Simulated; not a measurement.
CH₇AlOSe: geometry relaxation

- system: CH₇AlOSe
- method: RKS B3LYP/def2-SVP

The input holds or restrains some coordinates. It belongs to a series of runs on one base structure; here: pulled along the bonds that form and break, towards end B. Figures and captions count atoms from 1; the log counts them from 0 in places.

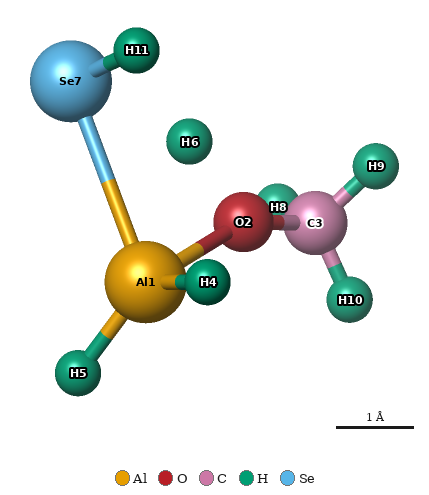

The input geometry (ball-and-stick view, seen at an oblique angle; atoms are numbered from 1 in the order of the input). Sticks mark near contacts.

### Summary

- outcome: converged under the restraints of the input
- total energy: −75134.5024 eV
- mean-field energy: −75134.5024 eV
- largest force (length of the vector) at the end, held atoms and coordinates included: 0.633 eV/Å
- hardware: 2 threads of AMD EPYC (Zen 5), 16 GiB of memory available, shared host
- wall time: 10 s (CPU time 20 s)
- peak memory: 0.29 GiB

### Input
```yaml
crystal:
  periodic: [false, false, false]
  atoms:
    - { symbol: Al, position_ang: [-1.0201, -0.0386, 1.4501] }
    - { symbol: O, position_ang: [-0.0728, -0.1401, -0.5089] }
    - { symbol: C, position_ang: [0.0707, -0.4341, -1.8711] }
    - { symbol: H, position_ang: [-0.6933, -1.3275, 2.2144] }
    - { symbol: H, position_ang: [-2.4264, 0.572, 1.4384] }
    - { symbol: H, position_ang: [0.7599, 0.6562, 0.0304] }
    - { symbol: Se, position_ang: [1.1894, 1.6912, 1.6776] }
    - { symbol: H, position_ang: [0.063, 0.4845, -2.4635] }
    - { symbol: H, position_ang: [1.0039, -0.9772, -2.0441] }
    - { symbol: H, position_ang: [-0.7702, -1.0605, -2.1727] }
    - { symbol: H, position_ang: [1.8958, 0.5741, 2.2494] }
basis:
  gaussian: { orbitals: def2-SVP }
hamiltonian:
  xc: b3lyp
relax:
  f_tol: 0.15
  max_steps: 25
  restrain:
    - { distance: [0, 6], at: 2.41, k: 30.0 }
    - { distance: [5, 1], at: 0.97, k: 30.0 }
    - { distance: [0, 1], at: 3.17, k: 30.0 }
    - { distance: [5, 6], at: 2.81, k: 30.0 }
```

Run as:
```bash
dft run input.yaml --threads 2 --pin off --max-ram 3072MiB --backend cpu --events-out ev --progress --plain --runs-dir out
```

### Output
```
The last accepted step is kept in [file] (removed where the run ends without a failure and the disk answers)
Engine: dft, x86_64-unknown-linux-gnu
Functional definition: B3LYP
  parameter a0 = 0.2
  parameter ax = 0.72
  parameter ac = 0.81
  exchange = (1 - a0 - ax)*slater_x + ax*b88_x + a0*exact_x
  correlation = (1 - ac)*vwn_rpa_c + ac*lyp_c
1192 factors; integrals over basis functions are off by at most 3.8e-4 eV
mean field evaluation 1: about -75129.3177 eV, gradient 4.6e1 eV
mean field evaluation 2: about -75119.5548 eV, gradient 8.4e1 eV
mean field evaluation 4: about -75133.9027 eV, gradient 4.3e0 eV
mean field evaluation 8: about -75133.9589 eV, gradient 4.5e-2 eV
mean field -75133.95886211 eV, -2761.1220605563 hartree, gradient 3.4e-5 eV, S^2 0.000000; 0 other end points of the search recorded, 0 dependent functions left out
the calculation of the forces begins
reference -75133.95914306 eV, -2761.1220708809 hartree; 34, 34 occupied and 79, 79 virtual orbitals, 1192 factors
relax step   1: F+E_penalty+E_count = -75133.95886211 eV  Δ(F+E_penalty+E_count) = +0.000e0 eV  max|allowed force component| = 3.333e0 eV/Å  E_restraint = 28.61400837 eV  max|allowed force component, restraints' pulls added| = 2.620e1 eV/Å  Δτ_max = 0.0000 Å  (25 SCF iters, accepted)
  distance Al 0 - Se 6 = 2.8153 Å
  distance H 5 - O 1 = 1.2721 Å
  distance Al 0 - O 1 = 2.1784 Å
  distance H 5 - Se 6 = 1.9922 Å
these checks for a lower state are left out or cut short: starts, cluster_reference, orbital_swaps, neighbouring_geometries, increment
1192 factors; integrals over basis functions are off by at most 4.5e-4 eV
mean field evaluation 16: about -75133.2768 eV, gradient 1.4e1 eV
mean field -75133.96717609 eV, -2761.1223660894 hartree, gradient 6.7e-5 eV, S^2 0.000000; 0 other end points of the search recorded, 0 dependent functions left out
the calculation of the forces begins
reference -75133.96745483 eV, -2761.1223763328 hartree; 34, 34 occupied and 79, 79 virtual orbitals, 1192 factors
relax step   2: F+E_penalty+E_count = -75133.96717609 eV  Δ(F+E_penalty+E_count) = -8.314e-3 eV  max|allowed force component| = 6.764e0 eV/Å  E_restraint = 13.19130654 eV  max|allowed force component, restraints' pulls added| = 1.878e1 eV/Å  Δτ_max = 0.1933 Å  (29 SCF iters, accepted)
  distance Al 0 - Se 6 = 2.7173 Å
  distance H 5 - O 1 = 1.0919 Å
  distance Al 0 - O 1 = 2.4660 Å
  distance H 5 - Se 6 = 2.2860 Å
these checks for a lower state are left out or cut short: starts, cluster_reference, orbital_swaps, neighbouring_geometries, increment
1192 factors; integrals over basis functions are off by at most 5.5e-4 eV
mean field -75133.85618104 eV, -2761.1182870963 hartree, gradient 1.7e-5 eV, S^2 0.000000; 0 other end points of the search recorded, 0 dependent functions left out
the calculation of the forces begins
reference -75133.85645636 eV, -2761.1182972142 hartree; 34, 34 occupied and 79, 79 virtual orbitals, 1192 factors
relax step   3: F+E_penalty+E_count = -75133.85618104 eV  Δ(F+E_penalty+E_count) = +1.110e-1 eV  max|allowed force component| = 7.015e0 eV/Å  E_restraint = 4.98105567 eV  max|allowed force component, restraints' pulls added| = 1.196e1 eV/Å  Δτ_max = 0.1900 Å  (28 SCF iters, accepted)
  distance Al 0 - Se 6 = 2.6034 Å
  distance H 5 - O 1 = 0.9566 Å
  distance Al 0 - O 1 = 2.7124 Å
  distance H 5 - Se 6 = 2.5183 Å
these checks for a lower state are left out or cut short: starts, cluster_reference, orbital_swaps, neighbouring_geometries, increment
1192 factors; integrals over basis functions are off by at most 6.6e-4 eV
mean field evaluation 32: about -75133.8423 eV, gradient 4.0e-4 eV
mean field -75133.84225313 eV, -2761.1177752551 hartree, gradient 1.6e-5 eV, S^2 0.000000; 0 other end points of the search recorded, 0 dependent functions left out
the calculation of the forces begins
reference -75133.84253038 eV, -2761.1177854440 hartree; 34, 34 occupied and 79, 79 virtual orbitals, 1192 factors
relax step   4: F+E_penalty+E_count = -75133.84225313 eV  Δ(F+E_penalty+E_count) = +1.393e-2 eV  max|allowed force component| = 5.870e0 eV/Å  E_restraint = 1.12862153 eV  max|allowed force component, restraints' pulls added| = 5.429e0 eV/Å  Δτ_max = 0.1965 Å  (27 SCF iters, accepted)
  distance Al 0 - Se 6 = 2.4840 Å
  distance H 5 - O 1 = 0.9413 Å
  distance Al 0 - O 1 = 2.9356 Å
  distance H 5 - Se 6 = 2.6918 Å
these checks for a lower state are left out or cut short: starts, cluster_reference, orbital_swaps, neighbouring_geometries, increment
1192 factors; integrals over basis functions are off by at most 6.3e-4 eV
mean field -75134.30189764 eV, -2761.1346668791 hartree, gradient 2.6e-5 eV, S^2 0.000000; 0 other end points of the search recorded, 0 dependent functions left out
the calculation of the forces begins
reference -75134.30217941 eV, -2761.1346772343 hartree; 34, 34 occupied and 79, 79 virtual orbitals, 1192 factors
relax step   5: F+E_penalty+E_count = -75134.30189764 eV  Δ(F+E_penalty+E_count) = -4.596e-1 eV  max|allowed force component| = 1.412e0 eV/Å  E_restraint = 0.04771798 eV  max|allowed force component, restraints' pulls added| = 6.235e-1 eV/Å  Δτ_max = 0.1992 Å  (27 SCF iters, accepted)
  distance Al 0 - Se 6 = 2.3996 Å
  distance H 5 - O 1 = 0.9764 Å
  distance Al 0 - O 1 = 3.1180 Å
  distance H 5 - Se 6 = 2.8280 Å
these checks for a lower state are left out or cut short: starts, cluster_reference, orbital_swaps, neighbouring_geometries, increment
1192 factors; integrals over basis functions are off by at most 6.0e-4 eV
mean field -75134.45803532 eV, -2761.1404048334 hartree, gradient 2.2e-5 eV, S^2 0.000000; 0 other end points of the search recorded, 0 dependent functions left out
the calculation of the forces begins
reference -75134.45831702 eV, -2761.1404151856 hartree; 34, 34 occupied and 79, 79 virtual orbitals, 1192 factors
relax step   6: F+E_penalty+E_count = -75134.45803532 eV  Δ(F+E_penalty+E_count) = -1.561e-1 eV  max|allowed force component| = 7.160e-1 eV/Å  E_restraint = 0.01307334 eV  max|allowed force component, restraints' pulls added| = 4.613e-1 eV/Å  Δτ_max = 0.1928 Å  (27 SCF iters, accepted)
  distance Al 0 - Se 6 = 2.3968 Å
  distance H 5 - O 1 = 0.9653 Å
  distance Al 0 - O 1 = 3.1463 Å
  distance H 5 - Se 6 = 2.8207 Å
these checks for a lower state are left out or cut short: starts, cluster_reference, orbital_swaps, neighbouring_geometries, increment
1192 factors; integrals over basis functions are off by at most 5.8e-4 eV
mean field -75134.49201711 eV, -2761.1416536408 hartree, gradient 2.5e-5 eV, S^2 0.000000; 0 other end points of the search recorded, 0 dependent functions left out
the calculation of the forces begins
reference -75134.49229930 eV, -2761.1416640112 hartree; 34, 34 occupied and 79, 79 virtual orbitals, 1192 factors
relax step   7: F+E_penalty+E_count = -75134.49201711 eV  Δ(F+E_penalty+E_count) = -3.398e-2 eV  max|allowed force component| = 4.623e-1 eV/Å  E_restraint = 0.00729949 eV  max|allowed force component, restraints' pulls added| = 3.402e-1 eV/Å  Δτ_max = 0.2000 Å  (27 SCF iters, accepted)
  distance Al 0 - Se 6 = 2.3961 Å
  distance H 5 - O 1 = 0.9743 Å
  distance Al 0 - O 1 = 3.1541 Å
  distance H 5 - Se 6 = 2.8146 Å
these checks for a lower state are left out or cut short: starts, cluster_reference, orbital_swaps, neighbouring_geometries, increment
1192 factors; integrals over basis functions are off by at most 5.6e-4 eV
mean field -75134.50213151 eV, -2761.1420253382 hartree, gradient 1.2e-5 eV, S^2 0.000000; 0 other end points of the search recorded, 0 dependent functions left out
the calculation of the forces begins
reference -75134.50241437 eV, -2761.1420357332 hartree; 34, 34 occupied and 79, 79 virtual orbitals, 1192 factors
relax step   8: F+E_penalty+E_count = -75134.50213151 eV  Δ(F+E_penalty+E_count) = -1.011e-2 eV  max|allowed force component| = 4.672e-1 eV/Å  E_restraint = 0.00542409 eV  max|allowed force component, restraints' pulls added| = 5.132e-2 eV/Å  Δτ_max = 0.1024 Å  (28 SCF iters, accepted)
  distance Al 0 - Se 6 = 2.3956 Å
  distance H 5 - O 1 = 0.9698 Å
  distance Al 0 - O 1 = 3.1578 Å
  distance H 5 - Se 6 = 2.8119 Å
1192 factors; integrals over basis functions are off by at most 5.6e-4 eV
mean field evaluation 64: about -75134.4880 eV, gradient 7.0e-2 eV
```

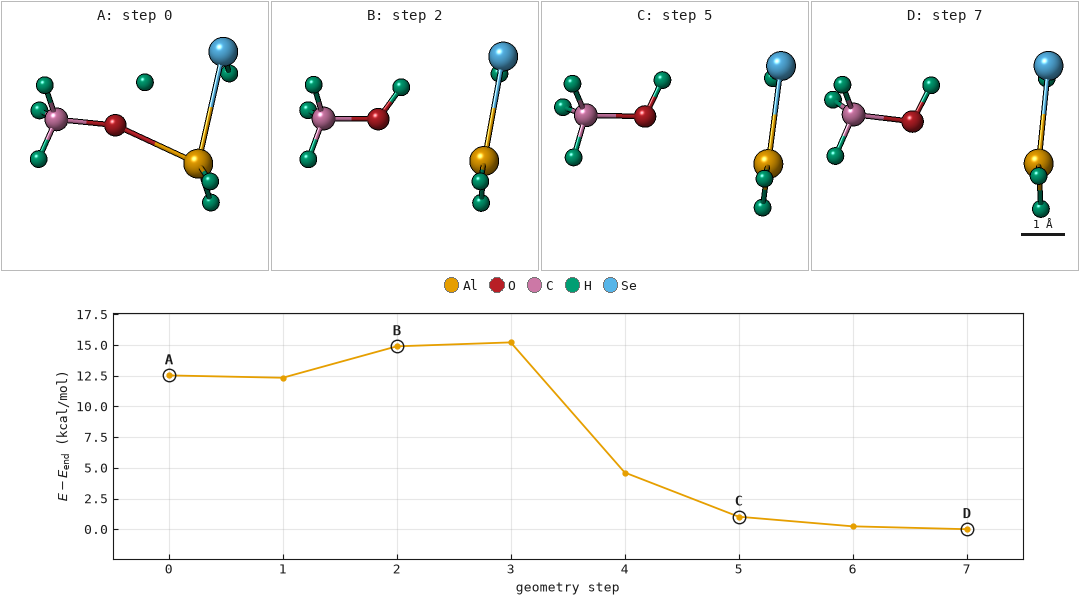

Frames of the restrained relaxation (ball-and-stick view, seen at a tilt) above the curves, on which the letters mark them (the first geometry is step 0 here and step 1 in the log).

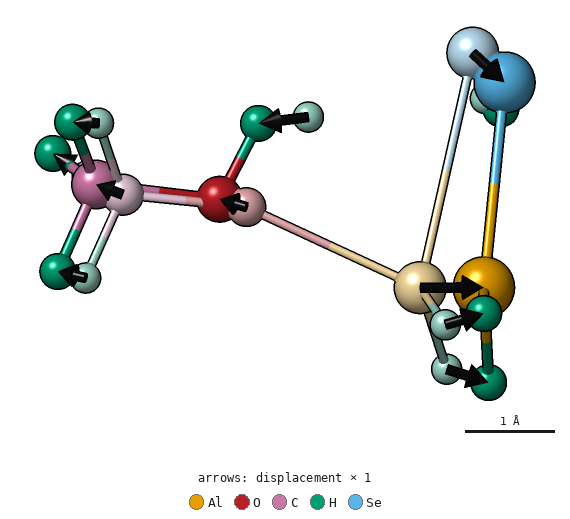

Start (faint) and end (solid) with the displacements as black arrows, at true length (ball-and-stick view, seen at a tilt). The two geometries are laid on each other by the best rigid fit. Over 7 geometry steps the energy falls by 12.5 kcal/mol. The largest force component goes from 3.3 to 0.47 eV/Å. Al1 moves most after the best rigid fit: 0.72 Å. Largest moves by element: Al 0.72 Å, H 0.57 Å, Se 0.50 Å, O 0.33 Å, C 0.32 Å. Distances before and after: Al1–O2 2.178 → 3.158 Å, Al1–Se7 2.815 → 2.396 Å, O2–H6 1.272 → 0.970 Å, Al1–H4 1.534 → 1.576 Å. New bonds form: O2–H6 (1.27 → 0.97 Å). Bonds break: Al1–O2 (2.18 → 3.16 Å). Among the angles that change: H4–Al1–Se7 108.0° → 118.1°, Al1–Se7–H11 86.6° → 92.6°, H4–Al1–H5 122.3° → 126.4°. (Atoms are counted from 1 in the order of the input.)

```
mean field -75134.50213151 eV, -2761.1420253382 hartree, gradient 1.2e-5 eV, S^2 0.000000; 1 other end points of the search recorded, 0 dependent functions left out
the calculation of the forces begins
reference -75134.50241437 eV, -2761.1420357332 hartree; 34, 34 occupied and 79, 79 virtual orbitals, 1192 factors
Total energy: -75134.50241437 eV, -2761.1420357332 hartree
Atom 0 at    -1.018531     0.155028     2.146888 Å, force     0.467224     0.248510    -0.346846 eV/Å
Atom 1 at     0.088872    -0.233547    -0.784680 Å, force    -0.138192    -0.001638     0.312698 eV/Å
Atom 2 at     0.181478    -0.462938    -2.172591 Å, force    -0.013018     0.016282    -0.006521 eV/Å
Atom 3 at    -0.798357    -1.302955     2.704652 Å, force    -0.009432    -0.021979    -0.007471 eV/Å
Atom 4 at    -2.403761     0.831758     1.814294 Å, force    -0.011009    -0.008067     0.001033 eV/Å
Atom 5 at     0.697857     0.468938    -0.508724 Å, force     0.021933    -0.008342    -0.042122 eV/Å
Atom 6 at     0.873064     1.621764     2.050052 Å, force    -0.326625    -0.240469     0.042100 eV/Å
Atom 7 at     0.010511     0.453784    -2.768706 Å, force     0.005052     0.003678    -0.006047 eV/Å
Atom 8 at     1.158927    -0.892887    -2.469238 Å, force    -0.022577     0.016969     0.012531 eV/Å
Atom 9 at    -0.600763    -1.187074    -2.447019 Å, force     0.016356    -0.008916     0.015937 eV/Å
Atom 10 at     1.810604     0.548128     2.435072 Å, force     0.010287     0.003972     0.024709 eV/Å
Dipole moment:     0.126209    -0.091055    -0.269039 e Å
```

### Trajectory as extended XYZ (Å, eV, eV/Å), 8 frames, from step=1 to step=8
```
11
Properties=species:S:1:pos:R:3:forces:R:3 step=1 energy=-75133.95886
Al   -1.0201   -0.0386    1.4501    1.8058   0.6154  -1.5371
O    -0.0728   -0.1401   -0.5089    1.1665   2.0439   3.3334
C     0.0707   -0.4341   -1.8711   -0.1785  -0.0055   0.2500
H    -0.6933   -1.3275    2.2144    0.2515  -0.5474   0.2903
H    -2.4264    0.5720    1.4384   -0.5038   0.4537  -0.1712
H     0.7599    0.6562    0.0304   -1.5157  -1.4026  -0.9288
Se    1.1894    1.6912    1.6776   -1.5783  -0.3482  -0.7958
H     0.0630    0.4845   -2.4635    0.0072   0.2399  -0.3300
H     1.0039   -0.9772   -2.0441    0.2745  -0.1902  -0.1929
H    -0.7702   -1.0605   -2.1727   -0.2244  -0.2245  -0.2530
H     1.8958    0.5741    2.2494    0.4952  -0.6345   0.3350
11
Properties=species:S:1:pos:R:3:forces:R:3 step=2 energy=-75133.96718
Al   -1.0079    0.0419    1.6254    1.8235   0.8572  -0.9936
O     0.0138   -0.1252   -0.6128    0.2531   2.3682   6.7638
C     0.0778   -0.4398   -1.9066    0.7089  -0.0161  -1.7290
H    -0.6902   -1.3349    2.2215    0.2038  -0.5619   0.2859
H    -2.4341    0.5787    1.4392   -0.4773   0.4270  -0.1319
H     0.7129    0.5559   -0.1234   -1.4175  -1.5740  -1.8642
Se    1.1280    1.7123    1.8045   -1.6386  -0.6014  -0.4044
H     0.0638    0.4880   -2.4734    0.0164   0.2056  -1.0309
H     1.0095   -0.9813   -2.0525    0.4299  -0.4480  -0.9122
H    -0.7738   -1.0638   -2.1759   -0.2667  -0.2392  -0.2154
H     1.9001    0.5682    2.2541    0.3644  -0.4175   0.2320
11
Properties=species:S:1:pos:R:3:forces:R:3 step=3 energy=-75133.85618
Al   -0.9979    0.1208    1.7980    1.4974   0.5849  -0.8266
O     0.0766   -0.1178   -0.6811   -2.3765   0.3521   7.0152
C     0.0899   -0.4419   -1.9399    0.8170  -0.2905  -2.9175
H    -0.6882   -1.3406    2.2246    0.1252  -0.2810   0.2694
H    -2.4385    0.5837    1.4381   -0.2181   0.3784   0.0258
H     0.6901    0.4829   -0.2594    0.9900   0.6896  -0.4881
Se    1.0592    1.7127    1.9069   -1.3795  -0.6783  -0.0930
H     0.0645    0.4902   -2.4932    0.0231   0.2014  -1.4634
H     1.0165   -0.9891   -2.0716    0.5413  -0.6200  -1.4043
H    -0.7755   -1.0657   -2.1785   -0.1603  -0.1713  -0.2314
H     1.9032    0.5650    2.2560    0.1404  -0.1654   0.1138
11
Properties=species:S:1:pos:R:3:forces:R:3 step=4 energy=-75133.84225
Al   -0.9927    0.1961    1.9794    0.8548  -0.1174  -1.0880
O     0.0986   -0.1380   -0.7252   -2.4455  -0.1143   5.8703
C     0.1005   -0.4544   -1.9986    0.7256  -0.0880  -2.0022
H    -0.6862   -1.3394    2.2335    0.0388   0.1376   0.3299
H    -2.4359    0.5940    1.4451    0.1406   0.3481   0.3179
H     0.7204    0.4629   -0.3534    1.2614   1.0269  -0.1515
Se    0.9797    1.7054    2.0204   -0.7742  -0.5841   0.0761
H     0.0646    0.4891   -2.5401    0.0325   0.0385  -1.4422
H     1.0280   -1.0080   -2.1224    0.4218  -0.5662  -1.5439
H    -0.7788   -1.0732   -2.1967   -0.0956  -0.1812  -0.4182
H     1.9016    0.5655    2.2580   -0.1603   0.1000   0.0518
11
Properties=species:S:1:pos:R:3:forces:R:3 step=5 energy=-75134.30190
Al   -1.0208    0.2010    2.1485    0.5137  -0.1959  -1.1852
O     0.1458   -0.1490   -0.7217   -0.5255   0.0680   1.4119
C     0.1259   -0.4717   -2.0865    0.6235   0.4352   0.5635
H    -0.6871   -1.3340    2.3553   -0.0688   0.0905   0.3299
H    -2.4240    0.6804    1.5633    0.1245   0.1756   0.4067
H     0.8103    0.5003   -0.4212   -0.1489  -0.2248  -0.6630
Se    0.8630    1.6874    2.1451   -0.1672  -0.3199   0.1308
H     0.0659    0.4512   -2.6875    0.0274  -0.1559  -0.4167
H     1.0404   -1.0484   -2.3171   -0.1119  -0.0323  -0.5552
H    -0.7643   -1.0896   -2.2644    0.0089  -0.0386  -0.0962
H     1.8448    0.5723    2.2862   -0.2757   0.1981   0.0735
11
Properties=species:S:1:pos:R:3:forces:R:3 step=6 energy=-75134.45804
Al   -1.0276    0.1525    2.1409    0.3831   0.1547  -0.7160
O     0.1933   -0.1525   -0.7428   -0.5114  -0.2914   0.4751
C     0.1672   -0.4644   -2.1180    0.1656   0.1244   0.2356
H    -0.7317   -1.3590    2.5214   -0.0692   0.1348   0.0926
H    -2.4441    0.7633    1.7363    0.1705  -0.0579   0.1911
H     0.8243    0.5326   -0.4894    0.1836   0.1442  -0.2791
Se    0.8252    1.6722    2.0909   -0.1845  -0.4240   0.1537
H     0.0715    0.4335   -2.7574    0.0289  -0.0334  -0.0334
H     1.0616   -1.0415   -2.4311   -0.0666   0.0784  -0.0628
H    -0.7201   -1.0935   -2.2806    0.0177  -0.0275  -0.0817
H     1.7804    0.5566    2.3298   -0.1177   0.1977   0.0249
11
Properties=species:S:1:pos:R:3:forces:R:3 step=7 energy=-75134.49202
Al   -1.0110    0.1652    2.1492    0.4623   0.1397  -0.3883
O     0.1001   -0.2383   -0.7750   -0.0140   0.2969   0.3793
C     0.1916   -0.4764   -2.1610   -0.0610  -0.0341  -0.0393
H    -0.7652   -1.3200    2.6288   -0.0184   0.0399   0.0277
H    -2.4159    0.8173    1.8444    0.0156   0.0176   0.0134
H     0.6277    0.5417   -0.5249   -0.0391  -0.2479  -0.0656
Se    0.8775    1.6369    2.0558   -0.3368  -0.2697   0.0809
H     0.0798    0.4448   -2.7622   -0.0023   0.0176  -0.0013
H     1.1433   -0.9658   -2.4503   -0.0092   0.0358   0.0318
H    -0.6309   -1.1525   -2.4383    0.0110  -0.0402  -0.0253
H     1.8029    0.5472    2.4336   -0.0081   0.0442  -0.0134
11
Properties=species:S:1:pos:R:3:forces:R:3 step=8 energy=-75134.50213
Al   -1.0185    0.1550    2.1469    0.4672   0.2485  -0.3468
O     0.0889   -0.2335   -0.7847   -0.1382  -0.0016   0.3127
C     0.1815   -0.4629   -2.1726   -0.0130   0.0163  -0.0065
H    -0.7984   -1.3030    2.7047   -0.0094  -0.0220  -0.0075
H    -2.4038    0.8318    1.8143   -0.0110  -0.0081   0.0010
H     0.6979    0.4689   -0.5087    0.0219  -0.0083  -0.0421
Se    0.8731    1.6218    2.0501   -0.3266  -0.2405   0.0421
H     0.0105    0.4538   -2.7687    0.0051   0.0037  -0.0060
H     1.1589   -0.8929   -2.4692   -0.0226   0.0170   0.0125
H    -0.6008   -1.1871   -2.4470    0.0164  -0.0089   0.0159
H     1.8106    0.5481    2.4351    0.0103   0.0040   0.0247
```
